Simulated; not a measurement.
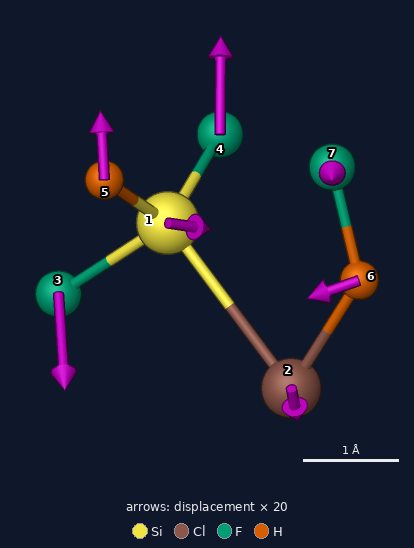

This is a constrained relaxation of SiH2ClF3. The starting structure is drawn; purple arrows show the displacements, 20 times their true length. The two geometries are superimposed by the best rigid fit.

A ball-and-stick model, seen at a tilt.

The reaction that was planned forms Si1–F7, Cl2–H6 and breaks Si1–Cl2, H6–F7 (atoms numbered from 1 in input order).

Computed with RKS PBE0-D4/def2-SVP. (held fixed: the distance between atoms 1 (Si) and 7 (F), the distance between atoms 2 (Cl) and 6 (H), the distance between atoms 1 (Si) and 2 (Cl), the distance between atoms 6 (H) and 7 (F), counting from 1; force threshold 0.04 eV/Å; at most 150 steps)

Question: Atoms of which element are displaced furthest, and by how much?

Answer: Fluorine: up to 0.061 Å, against 0.037 Å for hydrogen.

Question: Describe the change and its energy.

Answer: The atom that moves furthest after the best rigid fit is F3 (0.061 Å). Largest moves by element: F 0.061 Å, H 0.037 Å, Si 0.031 Å, Cl 0.026 Å. Near-neighbour distances that change, for instance: Si1–H5 1.426 → 1.465 Å, Si1–F4 1.583 → 1.603 Å, Si1–F3 1.607 → 1.618 Å. Among the angles between lasting bonds that change: F4–Si1–H5 125.3° → 122.1°, F3–Si1–F4 98.2° → 101.2°, Cl2–Si1–F4 108.5° → 110.9°. The energy falls by 0.053 eV in 4 geometry steps. Largest force component left free by the constraints: 0.8 eV/Å at the start, 0.016 eV/Å at the end. Cost: 7 s on 4 threads of Arm Neoverse V1, on a shared host.
